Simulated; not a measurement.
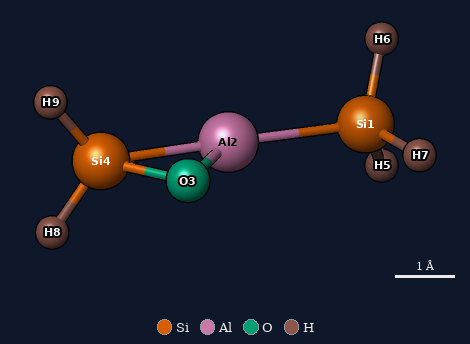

The input geometry (ball-and-stick view, seen at a tilt; atoms are numbered from 1 in the order of the input). Sticks mark near contacts.

# Frequency calculation of AlSi$_{2}$H$_{5}$O

System: AlSi$_{2}$H$_{5}$O.
Method: PBE/def2-SVP, RKS.

The geometry was optimised with PBE/def2-SVP. Figures and captions count atoms from 1; the log counts them from 0 in places.

### Input
```yaml
crystal:
  periodic: [false, false, false]
  atoms:
    - {symbol: Si, position_ang: [-0.658030, 1.730426, -1.345142]}
    - {symbol: Al, position_ang: [-0.126373, -0.144161, 0.158118]}
    - {symbol: O, position_ang: [1.428625, -0.966324, 0.423551]}
    - {symbol: Si, position_ang: [0.475483, -1.899033, 1.540902]}
    - {symbol: H, position_ang: [-1.784252, 1.335136, -2.264639]}
    - {symbol: H, position_ang: [-1.112965, 2.912316, -0.528438]}
    - {symbol: H, position_ang: [0.533311, 2.135040, -2.172872]}
    - {symbol: H, position_ang: [0.399429, -3.366059, 1.197566]}
    - {symbol: H, position_ang: [0.933174, -1.783840, 2.973754]}
basis:
  gaussian: {orbitals: def2-SVP}
hamiltonian: {xc: pbe}
phonons: {temperatures: {t_min: 298.15, t_max: 298.15, t_step: 1}}
```

Launched with:
```bash
dft run job.yaml --threads 1 --pin off --max-ram 3480MiB --events-out events.jsonl --progress --plain --runs-dir runs
```

### Log
```
Functional definition: PBE
  name "PBE"
  parameter kappa = 0.804
  parameter beta = 0.06672455060314922
  exchange = pbe_x(kappa = kappa, mu = beta*pi^2/3)
  correlation = pbe_c(beta = beta)
1018 factors; their error is unknown
mean field evaluation 1: about -24449.6802 eV, gradient 6.3e1 eV
mean field evaluation 2: about -24288.2409 eV, gradient 2.0e2 eV
mean field evaluation 4: about -24456.9128 eV, gradient 1.6e1 eV
mean field evaluation 8: about -24458.1754 eV, gradient 2.0e-1 eV
mean field evaluation 16: about -24458.0967 eV, gradient 2.1e-4 eV
mean field -24458.09672467 eV, -898.8184763381 hartree, gradient 4.0e-5 eV, S^2 0.000000; 0 other end points of the search recorded, 0 dependent functions left out
the calculation of the forces begins
reference -24458.09676642 eV, -898.8184778724 hartree; 27, 27 occupied and 66, 66 virtual orbitals, 1018 factors
these checks for a lower state are left out or cut short: stability, starts, cluster_reference, orbital_swaps, neighbouring_geometries, increment
1018 factors; their error is unknown
mean field -24458.09664930 eV, -898.8184735685 hartree, gradient 1.7e-6 eV, S^2 0.000000; 0 other end points of the search recorded, 0 dependent functions left out
[... from here on the field's lines of each further geometry are left out, up to the last ...]
the calculation of the forces begins
reference -24458.09672083 eV, -898.8184761970 hartree; 27, 27 occupied and 66, 66 virtual orbitals, 1018 factors
these checks for a lower state are left out or cut short: stability, starts, cluster_reference, orbital_swaps, neighbouring_geometries, increment
1018 factors; their error is unknown
mean field -24458.09667666 eV, -898.8184745739 hartree, gradient 1.4e-6 eV, S^2 0.000000; 0 other end points of the search recorded, 0 dependent functions left out
the calculation of the forces begins
reference -24458.09671841 eV, -898.8184761082 hartree; 27, 27 occupied and 66, 66 virtual orbitals, 1018 factors
Total energy: -24458.09676642 eV, -898.8184778724 hartree
Atom 0 at    -0.658030     1.730426    -1.345142 Å, force    -0.000034    -0.000078    -0.000125 eV/Å
Atom 1 at    -0.126373    -0.144161     0.158118 Å, force    -0.000178     0.000632    -0.000368 eV/Å
Atom 2 at     1.428625    -0.966324     0.423551 Å, force    -0.000057    -0.000062     0.000072 eV/Å
Atom 3 at     0.475483    -1.899033     1.540902 Å, force     0.000339     0.000163    -0.000359 eV/Å
Atom 4 at    -1.784252     1.335136    -2.264639 Å, force     0.000156    -0.000025     0.000055 eV/Å
Atom 5 at    -1.112965     2.912316    -0.528438 Å, force     0.000116    -0.000118     0.000049 eV/Å
Atom 6 at     0.533311     2.135040    -2.172872 Å, force    -0.000215    -0.000185     0.000278 eV/Å
Atom 7 at     0.399429    -3.366059     1.197566 Å, force    -0.000109    -0.000250     0.000082 eV/Å
Atom 8 at     0.933174    -1.783840     2.973754 Å, force    -0.000018    -0.000078     0.000316 eV/Å
Dipole moment:    -0.305879     0.198252    -0.085639 e Å
Vibrations: 7.52 92.44 95.32 270.44 398.47 418.55 429.45 467.53 605.48 630.13 736.24 795.28 823.06 894.20 896.89 942.84 2126.87 2141.84 2145.63 2162.60 2166.41 cm⁻¹, zero-point energy 1.193174 eV
```

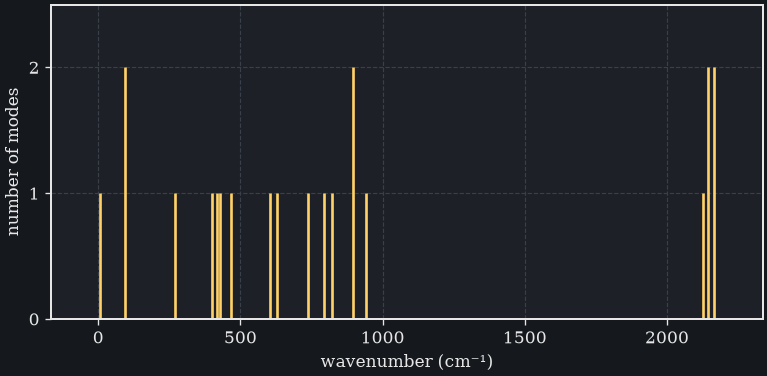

Harmonic vibrational wavenumbers from the force constants; neighbouring modes closer than 10 cm⁻¹ are counted in one stick. 21 modes from 8 to 2166 cm⁻¹, none imaginary.

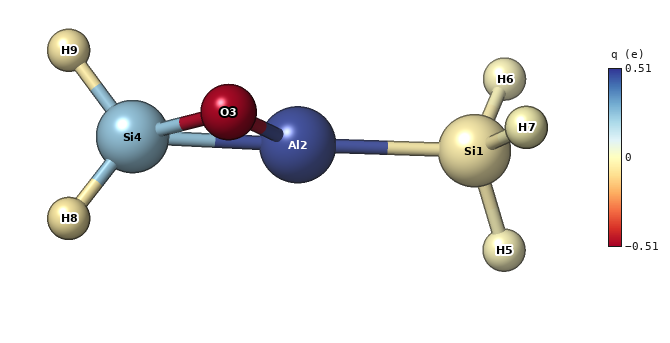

Mulliken charges, as the colour of each atom (ball-and-stick view, seen at a tilt; atoms are numbered from 1 in the order of the input). By element: Si −0.05 to +0.25, Al +0.48, O −0.49 and H −0.06 to −0.02 e.

### Summary

- outcome: converged
- total energy: −898.818478 hartree
- basis functions: 93
- largest force: 0.001 eV/Å
- zero-point energy: 0.043848 hartree
- dipole moment: 1.80 D
- wavenumbers, lowest and highest: 8 and 2166 cm⁻¹
- hardware: 1 thread of Arm Neoverse V1, 112 GiB of memory available, shared host
- wall time: 1.8 min
- peak memory: 0.12 GiB
